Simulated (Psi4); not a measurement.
# C2H2S (SMILES C#CS) at CAM-B3LYP/def2-SVPD

What is the vertical ionisation energy of C2H2S at CAM-B3LYP/def2-SVPD? 

Program for the calculation: Psi4 1.11.

1 further run of the same task is left out (set aside as unsound or not needed).

### Step 1. Starting point

C2H2S: 5 atoms, total charge 0, spin state singlet. As SMILES, `C#CS`. The shape is that of a PBE0-D4/def2-TZVP optimisation.

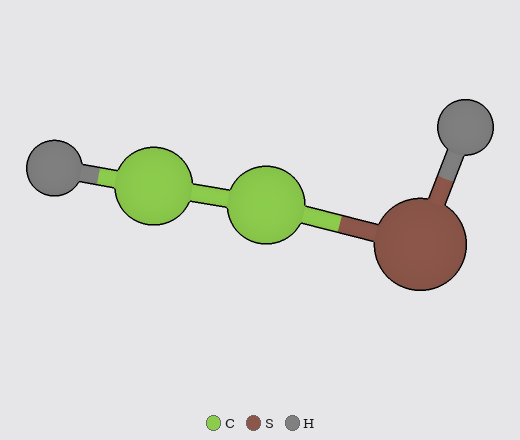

The structure, seen from a chosen angle (carbon green, sulfur brown, hydrogen grey).

### Step 2. A single-point energy at CAM-B3LYP/def2-SVPD

input.in

```
memory 1600 MB

molecule molecule1 {
  C     -1.196800    -0.342000     0.001900
  C      0.000700    -0.223700     0.026100
  S      1.678900    -0.197600     0.083400
  H     -2.256800    -0.433400    -0.021800
  H      1.823900     1.123100    -0.131000
  units angstrom
  symmetry c1
}

set {
  basis def2-SVPD
  puream true
  e_convergence 1e-09
  d_convergence 1e-08
  scf_type pk
  dft_radial_points 99
  dft_spherical_points 590
}

result = energy('cam-b3lyp')
```

Started as:

```
$ psi4 -n 1 input.in input.out
```

input.out:

```text
[...]
  Running in c1 symmetry.
[...]
  Nuclear repulsion =   78.999381575899974
[...]
  Multiplicity = 1
[...]
  Nalpha       = 15
  Nbeta        = 15
[...]
    Number of basis functions: 83
[...]
   @RKS iter   1:  -475.17074394705901   -3.28216e-01   5.79273e-03 ADIIS/DIIS
[...]
   @RKS iter  11:  -475.30946025991472   -5.34328e-12   3.51498e-09 DIIS
[...]
    Orbital Energies [Eh]
    ---------------------
    Doubly Occupied:
       1A    -88.967747     2A    -10.292141     3A    -10.272245
       4A     -8.058515     5A     -6.029265     6A     -6.025055
       7A     -6.018589     8A     -0.901523     9A     -0.804104
      10A     -0.615081    11A     -0.558968    12A     -0.472036
      13A     -0.418938    14A     -0.355787    15A     -0.304367
[...]
  @RKS Final Energy:  -475.30946025991472
   => Energetics <=
    Nuclear Repulsion Energy =             78.9993815758999745
    One-Electron Energy =                -809.1771288468432886
    Two-Electron Energy =                 282.7988534137870147
    DFT Exchange-Correlation Energy =     -27.9305664027583980
    Empirical Dispersion Energy =           0.0000000000000000
    VV10 Nonlocal Energy =                  0.0000000000000000
    Total Energy =                       -475.3094602599147152
[...]
 Multipole Moments:
 ------------------------------------------------------------------------------------
     Multipole            Electronic (a.u.)      Nuclear  (a.u.)        Total (a.u.)
 ------------------------------------------------------------------------------------
 L = 1.  Multiply by 2.5417464519 to convert [e a0] to [Debye]
 Dipole X            :          1.5683210           -1.6366175           -0.0682965
 Dipole Y            :         -0.7284539            1.0482953            0.3198413
 Dipole Z            :          0.1787359           -0.2344416           -0.0557057
 Magnitude           :                                                    0.3317620
[...]
```

Wall time 7.2 s (1 thread of AMD EPYC 9R45 (Zen 5), shared host); peak memory 0.96 GiB.

### Step 3. The doublet cation: energy and gradient at UCAM-B3LYP/def2-SVPD

c2h2s.xyz

```xyz
5
C2H2S
C     -1.196800    -0.342000     0.001900
C      0.000700    -0.223700     0.026100
S      1.678900    -0.197600     0.083400
H     -2.256800    -0.433400    -0.021800
H      1.823900     1.123100    -0.131000
```

c2h2s.py

```python
import psi4

psi4.set_memory('1600 MB')
psi4.set_num_threads(1)
psi4.core.set_output_file('psi4.out', False)

with open('c2h2s.xyz') as f:
    atoms = ''.join(f.readlines()[2:])
mol = psi4.geometry('1 2\n' + atoms + 'symmetry c1\nno_reorient\nno_com')

psi4.set_options({
    'basis': 'def2-SVPD',
    'reference': 'uks',
    'puream': True,
    'e_convergence': 1e-09,
    'd_convergence': 1e-08,
    'scf_type': 'pk',
    'dft_radial_points': 99,
    'dft_spherical_points': 590,
    'maxiter': 100,
})

e, wfn = psi4.gradient('cam-b3lyp', return_wfn=True)
print('gradient / Eh bohr^-1')
print(e.np.round(6))
print(f'energy = {wfn.energy():.10f} Eh')
```

Started as:

```
$ python c2h2s.py
```

psi4.out:

```text
[...]
  Running in c1 symmetry.
[...]
  Nuclear repulsion =   78.999381575899974
[...]
  Multiplicity = 2
[...]
  Nalpha       = 15
  Nbeta        = 14
[...]
    Number of basis functions: 83
[...]
   @UKS iter   1:  -474.83549219800756    7.03633e-03   5.31083e-03 ADIIS/DIIS
[...]
   @UKS iter  16:  -474.96353728611376   -9.03810e-12   5.96187e-09 DIIS
[...]
   @S^2 Observed:                7.697040020E-01
[...]
    Orbital Energies [Eh]
    ---------------------
    Alpha Occupied:
       1A    -89.276838     2A    -10.570001     3A    -10.565609
       4A     -8.363101     5A     -6.331947     6A     -6.331318
       7A     -6.326459     8A     -1.183574     9A     -1.093884
      10A     -0.872903    11A     -0.825425    12A     -0.740706
      13A     -0.705007    14A     -0.622427    15A     -0.601204
    Alpha Virtual:
      16A     -0.208451    17A     -0.180201    18A     -0.158616
      19A     -0.154777    20A     -0.095294    21A     -0.076832
      22A     -0.071903    23A     -0.070665    24A     -0.052805
      25A     -0.038636    26A     -0.011042    27A      0.014143
[...]
  @UKS Final Energy:  -474.96353728611376
   => Energetics <=
    Nuclear Repulsion Energy =             78.9993815758999745
    One-Electron Energy =                -800.7357105145586047
    Two-Electron Energy =                 274.5102786348617201
    DFT Exchange-Correlation Energy =     -27.7374869823168453
    Empirical Dispersion Energy =           0.0000000000000000
    VV10 Nonlocal Energy =                  0.0000000000000000
    Total Energy =                       -474.9635372861137625
[...]
 Multipole Moments:
 ------------------------------------------------------------------------------------
     Multipole            Electronic (a.u.)      Nuclear  (a.u.)        Total (a.u.)
 ------------------------------------------------------------------------------------
 L = 1.  Multiply by 2.5417464519 to convert [e a0] to [Debye]
 Dipole X            :        -35.5324807           36.3827081            0.8502274
 Dipole Y            :         11.0893800          -11.0853224            0.0040576
 Dipole Z            :         -2.5407951            2.5503744            0.0095793
 Magnitude           :                                                    0.8502910
[...]
  -Total Gradient:
     Atom            X                  Y                   Z
    ------   -----------------  -----------------  -----------------
       1        0.036784515861     0.003284608305     0.000806119541
       2       -0.078657096273    -0.005365307970    -0.001997410730
       3        0.028444544320     0.010684146180    -0.000731338730
       4        0.014314089602     0.001498602317     0.000274319609
       5       -0.000886002001    -0.010101952164     0.001648296425
[...]
```

On the terminal:

```text
gradient / Eh bohr^-1
[[ 0.036785  0.003285  0.000806]
 [-0.078657 -0.005365 -0.001997]
 [ 0.028445  0.010684 -0.000731]
 [ 0.014314  0.001499  0.000274]
 [-0.000886 -0.010102  0.001648]]
energy = -474.9635372861 Eh
```

Wall time 18 s (1 thread of AMD EPYC 9R45 (Zen 5), shared host); peak memory 0.96 GiB.

### Step 4. Results

Level: CAM-B3LYP/def2-SVPD.

| quantity | value |
| --- | --- |
| singlet C2H2S: total energy | -475.30946 Eh |
| singlet C2H2S: dipole moment | 0.84 D |
| singlet C2H2S: HOMO energy | -8.28 eV |
| singlet C2H2S: LUMO energy | 0.62 eV |
| singlet C2H2S: HOMO–LUMO gap | 8.90 eV |
| doublet cation: total energy | -474.96354 Eh |
| doublet cation: HOMO energy (highest over α and β) | -16.36 eV |
| doublet cation: LUMO energy (lowest over α and β) | -10.57 eV |
| doublet cation: ⟨S²⟩ | 0.770 |
| doublet cation: largest force on an atom | 4.055 eV/Å |
| vertical ionisation energy (to the doublet cation) | 9.413 eV |

**Reading.** The vertical ionisation energy comes to 9.41 eV (908 kJ/mol). −ε(HOMO) before ionisation, 8.28 eV, is 1.13 eV below this ionisation energy.
